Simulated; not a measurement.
**Honeycomb InP monolayer in a perpendicular field**

Aim: how the honeycomb InP monolayer screens a field along its normal, and what the field does to its bands. A positive field points along +c.

Main program and level: unnamed code; plane-wave DFT, PBE-D3(BJ), built-in PAW (set soft_1); PAW set soft_1.

### Step 1. Starting point

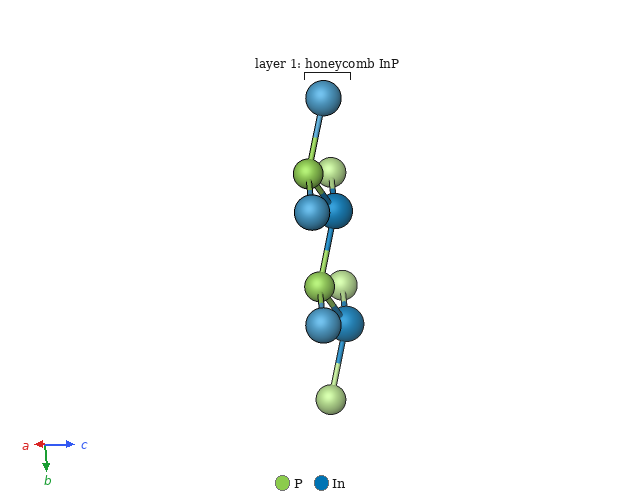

Start, viewed from the side, with the c axis across the page; phosphorus green, indium blue. 1×2×1 cells are drawn. Some periodic images of atoms are drawn too.

The cell holds 2 atoms: 1 P and 1 In. Its edges and angles: a = 4.250 Å, b = 4.250 Å, c = 32.000 Å, α = 90.0°, β = 90.0°, γ = 120.0°. Vacuum lies along c.

### Step 2. Relaxing the slab

The starting cell is a guess, so the in-plane lattice and the atoms are relaxed first, with the slab cut off from its images along the normal.

Contents of input.yaml:

```yaml
crystal:
  lattice:
    - [4.25, 0.0, 0.0]
    - [-2.125, 3.6806079661, 0.0]
    - [0.0, 0.0, 31.9999999995]
  atoms:
    - { symbol: P, position: [0.6666666667, 0.3333333333, 0.4921875] }
    - { symbol: In, position: [0.3333333333, 0.6666666667, 0.5078125] }
  periodic: [true, true, false]
kpoints:
  mp_grid: { grid: [12, 12, 1] }
hamiltonian:
  xc: pbe
  dispersion: d3bj
  pseudopotentials: { kind: paw, paw: { folder: soft_1 } }
scf:
  occupations: { method: fermi_dirac, width: 0.05 }
  convergence: { dr2_threshold: 1.0e-09 }
relax:
  f_tol: 0.004
  max_steps: 90
  cell: {}
output:
  write_potential: true
  write_density: true
  volumetric_format: npy
```

On the command line:

```sh
$ dft run input.yaml --threads 2 --pin off --max-ram 3072MiB --backend cpu --events-out ev --progress --plain --runs-dir out
```

Numbers of over 12 decimals in the logs are rounded to 6 here.

The program printed:

```text
Warning: relax.cell: scf.convergence.dr2_threshold = 1e-9 eV is looser than the 1.81405895691e-10 eV advised for a relaxation that steers and ends on the stress (1e-10 eV for each atom of the cell: 2, times the square of relax.cell.stress_2d_tol = 0.05 N/m over 10.5 Å (the atoms' height at the walk's start and 5 Å past either face), 4.762e-2 GPa, over a crystal's default 0.05). What an SCF threshold leaves in a stress goes as its square root, and in the free energy as the threshold itself, and one threshold admits the most on a small cell: [figures from the program's tests cut] Set scf.convergence.dr2_threshold to 1.81405895691e-10 eV or tighter. [rest of the remark cut]
Engine: dft, x86_64-unknown-linux-gnu
Pseudopotentials: kind: paw
Pseudopotential: P, paw, valence charge 5, recommended cutoff 420 eV (normal), soft_1/P.paw
Pseudopotential: In, paw, valence charge 13, recommended cutoff 420 eV (normal), soft_1/In.paw
Functional definition: PBE
  parameter kappa = 0.804
  parameter beta = 0.066725
  exchange = pbe_x(kappa = kappa, mu = beta*pi^2/3)
  correlation = pbe_c(beta = beta)
Crystal: 2 atoms, lattice volume = 500.563 Å³
Basis set: ecut = 420 eV, 9737 PW (Γ), exchange–correlation on 60×60×432 points (8 copies of the dense FFT grid, shifted against one another)
Bands: 13, of which v1, the nominal top of the filled ones, is band 9 counted from 1 (8 counted from 0)
Symmetry: 6 space group operations
Space group: P3m1 (ITA 156), of the structure as read, at distance tolerance 7.9e-5 Å
k-points: 19 of 144 (time reversal used)
Non-local potential: P, projectors of the file, l = 0: 2, l = 1: 2, l = 2: 1
Non-local potential: In, projectors of the file, l = 0: 2, l = 1: 2, l = 2: 2, l = 3: 1
PAW form: soft (Blöchl's): semilocal exchange-correlation on the pseudo side does not see the compensation charge
PAW one-centre angular grid: P, 110 points (default); XC on 64 Gauss nodes
PAW one-centre angular grid: In, 590 points (default); XC on 64 Gauss nodes
Initial density: superposition of atomic densities (neutral atoms: chi_scale 0, normalization atom)
Initial wavefunctions: pseudopotential atomic-orbital guess
Functional: x = pbe(κ = 0.804, μ = 0.219515), c = pbe(β = 0.066725)
SCF iter   1: F=—  HF=-6354.101219 eV  |F-HF|=—  |Δ(HF+E_count)|=         —  Δρ=1.38e-2  dr2=2.54e0  ethr=3.10e-3  ⟨swp⟩=11.5  Hψ=2528  notcnv=0
preconditioner: auto → none  [insulator: Δε(μ)=1.407 eV  Ē_g=13.604 eV  σ=0.050 eV  W_gap=1.00  n_scr=14 (ndim 8)  ℏωp=7.0 eV  f_vac=0.815  D(μ)=0.00/eV (n_scr^D=0)  ε∞_Penn≈1.3]
SCF iter   2: F=—  HF=-6353.862222 eV  |F-HF|=—  |Δ(HF+E_count)|=   2.39e-1  Δρ=9.82e-3  dr2=2.26e0  ethr=3.10e-3  ⟨swp⟩=4.8  Hψ=843  notcnv=0
SCF iter   3: F=—  HF=-6353.497016 eV  |F-HF|=—  |Δ(HF+E_count)|=   3.65e-1  Δρ=4.26e-3  dr2=2.37e-1  ethr=3.10e-3  ⟨swp⟩=4.9  Hψ=1042  notcnv=0
SCF iter   4: F=—  HF=-6353.456586 eV  |F-HF|=—  |Δ(HF+E_count)|=   4.04e-2  Δρ=2.11e-3  dr2=2.14e-2  ethr=1.31e-3  ⟨swp⟩=3.7  Hψ=634  notcnv=0
SCF iter   5: F=—  HF=-6353.455195 eV  |F-HF|=—  |Δ(HF+E_count)|=   1.39e-3  Δρ=3.11e-4  dr2=1.63e-3  ethr=1.19e-4  ⟨swp⟩=4.2  Hψ=672  notcnv=0
SCF iter   6: F=—  HF=-6353.455011 eV  |F-HF|=—  |Δ(HF+E_count)|=   1.84e-4  Δρ=8.11e-5  dr2=5.45e-5  ethr=9.03e-6  ⟨swp⟩=2.8  Hψ=480  notcnv=0
SCF iter   7: F=—  HF=-6353.455011 eV  |F-HF|=—  |Δ(HF+E_count)|=   9.13e-8  Δρ=1.42e-5  dr2=1.86e-6  ethr=3.03e-7  ⟨swp⟩=3.1  Hψ=467  notcnv=0
SCF iter   8: F=—  HF=-6353.454973 eV  |F-HF|=—  |Δ(HF+E_count)|=   3.79e-5  Δρ=5.51e-6  dr2=5.64e-7  ethr=1.03e-8  ⟨swp⟩=3.2  Hψ=515  notcnv=0
SCF iter   9: F=—  HF=-6353.454973 eV  |F-HF|=—  |Δ(HF+E_count)|=   5.84e-8  Δρ=1.65e-6  dr2=2.62e-8  ethr=3.13e-9  ⟨swp⟩=2.7  Hψ=464  notcnv=0
SCF iter  10: F=-6353.454973 eV  HF=-6353.454973 eV  |F-HF|=3.27e-11  |Δ(HF+E_count)|=   2.73e-9  Δρ=1.87e-7  dr2=2.47e-10  ethr=5.56e-12  ⟨swp⟩=11.1  Hψ=2319  notcnv=0
SCF 1 converged in 10 iterations: F = -6353.454973 eV  dr2 = 2.47e-10
  greatest PAW one-centre occupation: 0.982 electrons in one spin orbital (limit 2), on the In atom at site 1 (counted from 0), in its partial waves of l = 2
relax step   1: F+E_penalty+E_count = -6353.45497266 eV  Δ(F+E_penalty+E_count) = +0.000e0 eV  max|allowed force component| = 5.335e-2 eV/Å  Δτ_max = 0.0000 Å  P = -0.795 N/m  Ω = 500.563 Å³  fix = [c, alpha, beta]  reactions: c +0.000 N/m  (10 SCF iters, accepted)
Crystal: 2 atoms, lattice volume = 493.763 Å³
Basis set: ecut = 420 eV, 9593 PW (Γ), exchange–correlation on 60×60×432 points (8 copies of the dense FFT grid, shifted against one another)
Initial density: handed on by an earlier stage of this run
Initial wavefunctions: those handed on with the density
iter 1 solved again at ethr=5.68e-6 eV; its pass at ethr=3.10e-3 eV (dr2=1.02e-3 eV) is discarded
SCF iter   1: F=—  HF=-6353.462850 eV  |F-HF|=—  |Δ(HF+E_count)|=         —  Δρ=3.21e-4  dr2=1.32e-3  ethr=5.68e-6  ⟨swp⟩=3.7  Hψ=2318  notcnv=0
preconditioner: auto → none  [insulator: Δε(μ)=1.057 eV  Ē_g=13.832 eV  σ=0.050 eV  W_gap=1.00  n_scr=16 (ndim 8)  ℏωp=7.1 eV  f_vac=0.831  D(μ)=0.00/eV (n_scr^D=0)  ε∞_Penn≈1.3]
SCF iter   2: F=—  HF=-6353.462663 eV  |F-HF|=—  |Δ(HF+E_count)|=   1.87e-4  Δρ=2.12e-4  dr2=9.86e-4  ethr=5.68e-6  ⟨swp⟩=3.1  Hψ=467  notcnv=0
SCF iter   3: F=—  HF=-6353.462507 eV  |F-HF|=—  |Δ(HF+E_count)|=   1.56e-4  Δρ=8.50e-5  dr2=1.45e-4  ethr=5.48e-6  ⟨swp⟩=3.1  Hψ=441  notcnv=0
SCF iter   4: F=—  HF=-6353.462481 eV  |F-HF|=—  |Δ(HF+E_count)|=   2.60e-5  Δρ=3.95e-5  dr2=7.53e-6  ethr=8.04e-7  ⟨swp⟩=2.5  Hψ=444  notcnv=0
SCF iter   5: F=—  HF=-6353.462479 eV  |F-HF|=—  |Δ(HF+E_count)|=   1.67e-6  Δρ=1.03e-5  dr2=3.38e-7  ethr=4.18e-8  ⟨swp⟩=2.9  Hψ=463  notcnv=0
SCF iter   6: F=—  HF=-6353.462440 eV  |F-HF|=—  |Δ(HF+E_count)|=   3.90e-5  Δρ=2.03e-6  dr2=2.27e-8  ethr=1.88e-9  ⟨swp⟩=2.8  Hψ=493  notcnv=0
SCF iter   7: F=—  HF=-6353.462440 eV  |F-HF|=—  |Δ(HF+E_count)|=   1.12e-8  Δρ=4.76e-7  dr2=1.53e-9  ethr=1.26e-10  ⟨swp⟩=2.5  Hψ=468  notcnv=0
SCF iter   8: F=-6353.462440 eV  HF=-6353.462440 eV  |F-HF|=8.46e-11  |Δ(HF+E_count)|=   1.23e-9  Δρ=1.11e-7  dr2=5.44e-11  ethr=5.56e-12  ⟨swp⟩=12.1  Hψ=1903  notcnv=0
SCF 2 converged in 8 iterations: F = -6353.462440 eV  dr2 = 5.44e-11
relax step   2: F+E_penalty+E_count = -6353.46244024 eV  Δ(F+E_penalty+E_count) = -7.468e-3 eV  max|allowed force component| = 1.700e-2 eV/Å  Δτ_max = 0.0004 Å  P = -0.307 N/m  Ω = 493.763 Å³  energy of the carried Pulay correction = +7.677e-5 eV  fix = [c, alpha, beta]  reactions: c -0.000 N/m  (8 SCF iters, accepted)
Crystal: 2 atoms, lattice volume = 489.453 Å³
Basis set: ecut = 420 eV, 9437 PW (Γ), exchange–correlation on 60×60×432 points (8 copies of the dense FFT grid, shifted against one another)
iter 1 solved again at ethr=2.21e-6 eV; its pass at ethr=3.10e-3 eV (dr2=3.97e-4 eV) is discarded
SCF iter   1: F=—  HF=-6353.463886 eV  |F-HF|=—  |Δ(HF+E_count)|=         —  Δρ=2.05e-4  dr2=5.47e-4  ethr=2.21e-6  ⟨swp⟩=3.7  Hψ=2283  notcnv=0
preconditioner: auto → none  [insulator: Δε(μ)=1.137 eV  Ē_g=13.858 eV  σ=0.050 eV  W_gap=1.00  n_scr=16 (ndim 8)  ℏωp=7.1 eV  f_vac=0.832  D(μ)=0.00/eV (n_scr^D=0)  ε∞_Penn≈1.3]
SCF iter   2: F=—  HF=-6353.463813 eV  |F-HF|=—  |Δ(HF+E_count)|=   7.23e-5  Δρ=1.41e-4  dr2=4.45e-4  ethr=2.21e-6  ⟨swp⟩=3.0  Hψ=465  notcnv=0
SCF iter   3: F=—  HF=-6353.463742 eV  |F-HF|=—  |Δ(HF+E_count)|=   7.14e-5  Δρ=5.46e-5  dr2=6.08e-5  ethr=2.21e-6  ⟨swp⟩=3.2  Hψ=441  notcnv=0
SCF iter   4: F=—  HF=-6353.463733 eV  |F-HF|=—  |Δ(HF+E_count)|=   8.65e-6  Δρ=2.50e-5  dr2=3.12e-6  ethr=3.38e-7  ⟨swp⟩=2.5  Hψ=458  notcnv=0
SCF iter   5: F=—  HF=-6353.463733 eV  |F-HF|=—  |Δ(HF+E_count)|=   6.53e-8  Δρ=6.57e-6  dr2=1.30e-7  ethr=1.74e-8  ⟨swp⟩=2.7  Hψ=466  notcnv=0
SCF iter   6: F=—  HF=-6353.463696 eV  |F-HF|=—  |Δ(HF+E_count)|=   3.76e-5  Δρ=1.38e-6  dr2=1.06e-8  ethr=7.21e-10  ⟨swp⟩=2.7  Hψ=486  notcnv=0
SCF iter   7: F=-6353.463696 eV  HF=-6353.463696 eV  |F-HF|=8.55e-11  |Δ(HF+E_count)|=   6.35e-9  Δρ=3.05e-7  dr2=7.03e-10  ethr=5.56e-12  ⟨swp⟩=10.9  Hψ=2253  notcnv=0
SCF 3 converged in 7 iterations: F = -6353.463696 eV  dr2 = 7.03e-10
relax step   3: F+E_penalty+E_count = -6353.46369555 eV  Δ(F+E_penalty+E_count) = -1.255e-3 eV  max|allowed force component| = 4.110e-3 eV/Å  Δτ_max = 0.0012 Å  P = +0.019 N/m  Ω = 489.453 Å³  energy of the carried Pulay correction = +1.260e-4 eV  fix = [c, alpha, beta]  reactions: c +0.000 N/m  (7 SCF iters, accepted)
[...]
relax step   4: F+E_penalty+E_count = -6353.46370063 eV  Δ(F+E_penalty+E_count) = -5.086e-6 eV  max|allowed force component| = 1.807e-4 eV/Å  Δτ_max = 0.0009 Å  P = -0.000 N/m  Ω = 489.629 Å³  energy of the carried Pulay correction = +1.239e-4 eV  fix = [c, alpha, beta]  reactions: c -0.000 N/m  (7 SCF iters, accepted)
Initial wavefunctions: pseudopotential atomic-orbital guess (no wavefunctions were taken with the density)
iter 1 solved again at ethr=1.89e-6 eV; its pass at ethr=3.10e-3 eV (dr2=3.40e-4 eV) is discarded
SCF iter   1: F=—  HF=-6353.463616 eV  |F-HF|=—  |Δ(HF+E_count)|=         —  Δρ=8.07e-6  dr2=7.50e-8  ethr=1.89e-6  ⟨swp⟩=4.7  Hψ=3473  notcnv=0
eigensolver tolerance schedule: the retry pair's looser diagonalisation over-reported the residual by 4528.07 of it (diagonalisation noise at an unbounded share of the residual, at the tolerance the schedule requests for it); recorded, not acted on — ethr = c·dr2/N_el stays at c = 1.0e-1
SCF iter   2: F=—  HF=-6353.463578 eV  |F-HF|=—  |Δ(HF+E_count)|=   3.79e-5  Δρ=3.81e-6  dr2=4.10e-8  ethr=4.17e-10  ⟨swp⟩=5.4  Hψ=832  notcnv=0
SCF iter   3: F=—  HF=-6353.463578 eV  |F-HF|=—  |Δ(HF+E_count)|=   6.94e-9  Δρ=1.82e-6  dr2=2.65e-8  ethr=2.28e-10  ⟨swp⟩=3.1  Hψ=454  notcnv=0
SCF iter   4: F=—  HF=-6353.463578 eV  |F-HF|=—  |Δ(HF+E_count)|=   1.64e-9  Δρ=1.04e-6  dr2=1.90e-8  ethr=1.47e-10  ⟨swp⟩=3.0  Hψ=438  notcnv=0
SCF iter   5: F=-6353.463578 eV  HF=-6353.463578 eV  |F-HF|=2.69e-10  |Δ(HF+E_count)|=   2.96e-9  Δρ=3.31e-7  dr2=5.52e-10  ethr=5.56e-12  ⟨swp⟩=15.1  Hψ=2604  notcnv=0
SCF 5 converged in 5 iterations: F = -6353.463578 eV  dr2 = 5.52e-10
relax step   5: F+E_penalty+E_count = -6353.46357804 eV  Δ(F+E_penalty+E_count) = +1.226e-4 eV  max|allowed force component| = 1.724e-4 eV/Å  Δτ_max = 0.0000 Å  P = -0.001 N/m  Ω = 489.629 Å³  fix = [c, alpha, beta]  reactions: c -0.000 N/m  stress off target by 8.78e-4 N/m on what of the cell is left free  SCF on the basis re-selected at this cell (its energy is not comparable with the rows above)  (5 SCF iters)
basis re-selected at this cell: Δ(F+E_penalty+E_count) = +1.226e-4 eV, ΔP = -0.000 N/m vs the last step (what re-selecting the basis moved, of the pressure what is left beyond the Pulay correction that the steps carried, after the strain that the cell walked since its last selection, with what the two solves' SCF thresholds leave and, on support functions, any second-order correction that the steps lacked; it is no m [...]
SCF converged after 5 iterations
Free energy (F): -6353.463578 eV
Harris-Foulkes:  -6353.463578 eV  (|F-HF|=2.69e-10)
Internal energy: -6353.463578 eV  (E = F + TS)
E sigma→0 (E₀):  -6353.463578 eV
Entropy (-TS):   -0.000000 eV (-0.000 meV/atom)
Fermi energy:    -4.551880 eV
--- Per-component energies (eV) ---
  E_band       = -263.111581
  E_kinetic    = 284.813531
  E_local      = -15324.484984  (includes V_loc(G=0)·N_el)
  E_nonlocal   = 359.476304
  E_hartree    = 7424.986400
  E_xc         = -214.271146
  E_vxc        = -148.181798  (∫ρ·V_xc dr)
  E_paw        = -4767.397885  (= ΣΔE_a)
  E_vpaw       = -284.707418  (= ΣTr[D̂ρ^β])
  E_aug_tail   = 0.000149  (compensation charges beyond the density's cutoff)
  E_ewald      = 5883.672780
  E_disp       = -0.258727  (pairwise vdW)
  E_smearing   = -0.000000  (= −TS)
  E_closure    = -0.000000  (closes the sum)
  Σ components = -6353.463578   (vs F -6353.463578, Δ=0.00e0)
--- Forces (eV/Å), atoms counted from 1 ---
  atom   1  P      0.00000000     0.00000000    -0.00016748
  atom   2  In    -0.00000000    -0.00000000     0.00017741
  max |Σ_I F_I| component: 9.93e-6 eV/Å
--- 2D stress c σ (N/m, compression-positive) ---
       -0.000878       0.000000      -0.000000
        0.000000      -0.000878       0.000000
       -0.000000       0.000000      -0.000000
  P = ½ c Tr σ = -0.0009 N/m
--- Band table (eV; the first three rows and the last of 19) ---
  k-point 0: bands = [... 5 lower, -15.2411, -7.1267, -5.3314, -5.3314, -4.0181, -1.6234, -0.3544, -0.1659]
  k-point 1: bands = [... 5 lower, -15.1818, -7.1400, -5.9333, -5.4503, -3.4647, -1.5467, -0.3128, -0.2594]
  k-point 2: bands = [... 5 lower, -15.0077, -7.5255, -6.4526, -5.7408, -2.8522, -1.4435, -0.3274, -0.0316]
  k-point 18: bands = [... 5 lower, -13.6990, -10.2983, -8.0176, -5.1561, -3.0086, 0.2584, 0.3349, 1.6374]
  the weakly bound empty levels are not read free of the cell's end (no_gap_told)
--- Relaxed structure (4 steps of the walk, 4 accepted, 1 SCFs on fresh bases) ---
  F+E_penalty+E_count = -6353.46357804 eV   max|allowed force component| = 1.724e-4 eV/Å   (the final SCF, on the basis selected at the relaxed cell)
  cell:  # Å, volume = 489.6294 Å³
    - [4.203329, 0.0, 0]
    - [-2.101665, 3.640190, 0]
    - [0, 0, 31.9999999995]
  atoms:
    - { symbol: P, position: [0.666667, 0.333333, 0.492134] }
    - { symbol: In, position: [0.333333, 0.666667, 0.507866] }
```

Elapsed: 37 s, on 2 threads of Intel Xeon Platinum 8375C at 2.90GHz (Ice Lake), shared host; peak memory 0.69 GiB; 71 s of CPU time.

Step by step:

```csv
step,energy less that of the first step (eV),largest force component (eV/Å),volume (Å³)
1,0.0000,0.0534,500.56
2,-0.0075,0.0170,493.76
3,-0.0087,0.0041,489.45
4,-0.0087,0.0002,489.63
5*,-0.0086,0.0002,489.63
```

Relaxation steps marked * repeat the geometry before them on a plane-wave basis chosen anew for their cell, so energy and pressure can jump there.

Forces are held to the 6 operations that the run works with; a distortion that breaks them can't arise in this run.

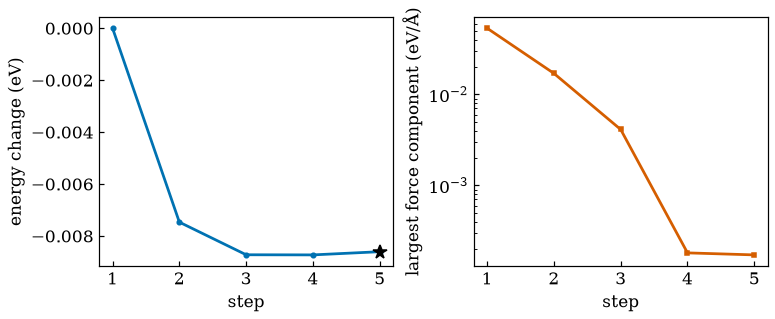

Energy and largest force along the relaxation. Stars mark steps on a basis chosen anew.

```csv
cell as run,before,after,change
a (Å),4.250,4.203,-1.1 %
b (Å),4.250,4.203,-1.1 %
```

Final coordinates:

```xyz
2
Lattice="4.2033 0.0000 0.0000 -2.1017 3.6402 0.0000 0.0000 0.0000 32.0000" Properties=species:S:1:pos:R:3
P     2.1017    1.2134   15.7483
In    0.0000    2.4268   16.2517
```

The lattice constant a goes from 4.250 to 4.203 Å.

(Continued in part 2 of 2.)

[Logs are printed without paths, hosts, clocks, repeated set-up lines and the standing remarks that a program may print on its own settings, such as how far it seeks lower states.]

[Hosts, paths, dates, database ids (printed as entryN), source tags and the programs' standing remarks are cut or masked in the printed files.]

[Maps of the electrostatic potential energy from the program leave out the sawtooth potential of an applied field or a dipole correction, so their vacuum need not be flat; planar profiles and work functions include it.]
